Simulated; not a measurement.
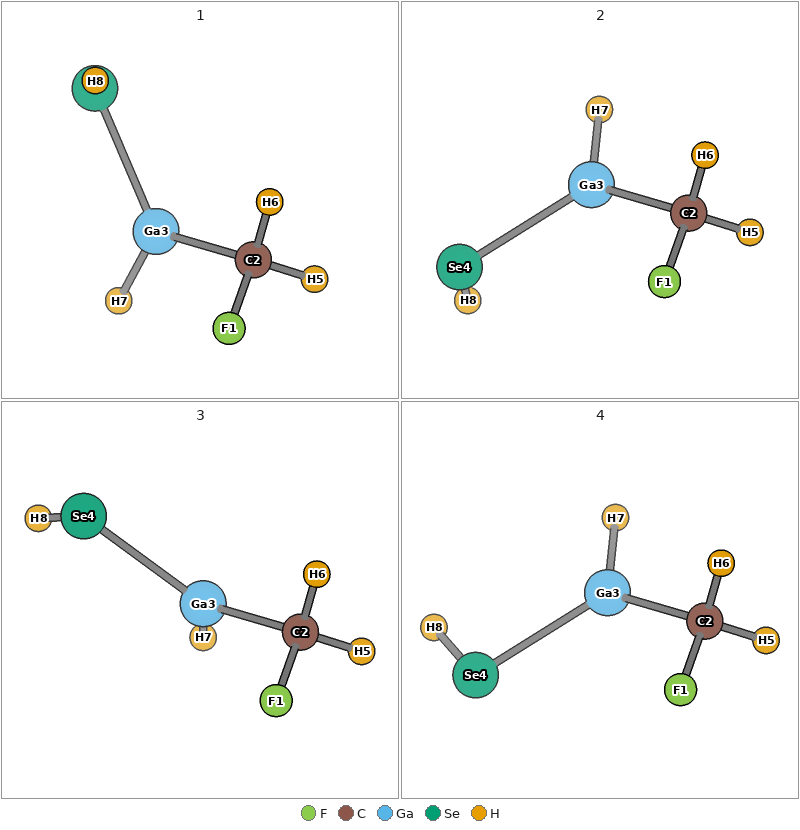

CH4FGaSe, SMILES F[CH2][GaH][SeH]. Coordinates scanned: (1) dihedral F1–C2–Ga3–Se4; (2) dihedral C2–Ga3–Se4–H8. Nothing is relaxed (all other coordinates rigid). Grid: 18 × 18 points. Points are written as (first, second). All energies are given in kJ/mol relative to the lowest grid point. Computed with RHF/def2-SVP.

The numbered pictures are structures from this grid.

Question: Which is the most stable, and how do the others follow?

Answer: 4, at (0°, −180°): 2.9 kJ/mol; 3, at (80°, −180°): 9.5 kJ/mol; 1, at (120°, −40°): 19.5 kJ/mol; 2, at (0°, −120°): 29.5 kJ/mol.

The map, with the structures marked:

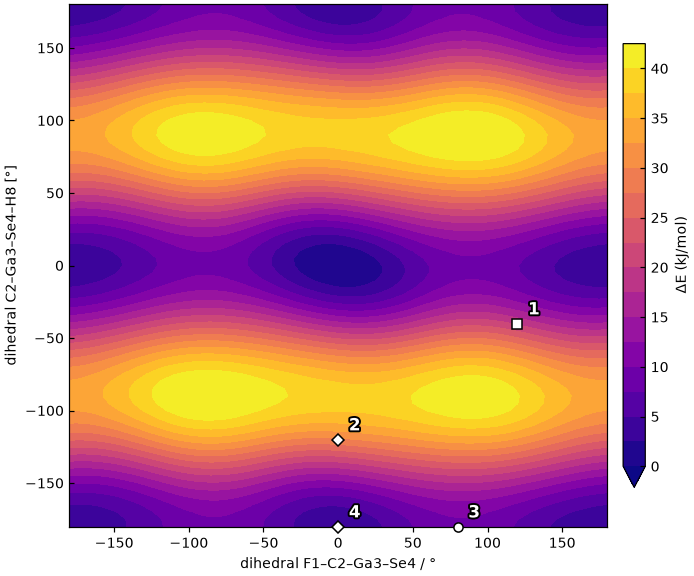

Drawn: filled contours. Between grid points the surface is interpolated.

The run behind this (8 atoms in its input) took 34 min (wall time) on one thread of Arm Neoverse N1. The host was shared, so the time is rough. The program was a development build.
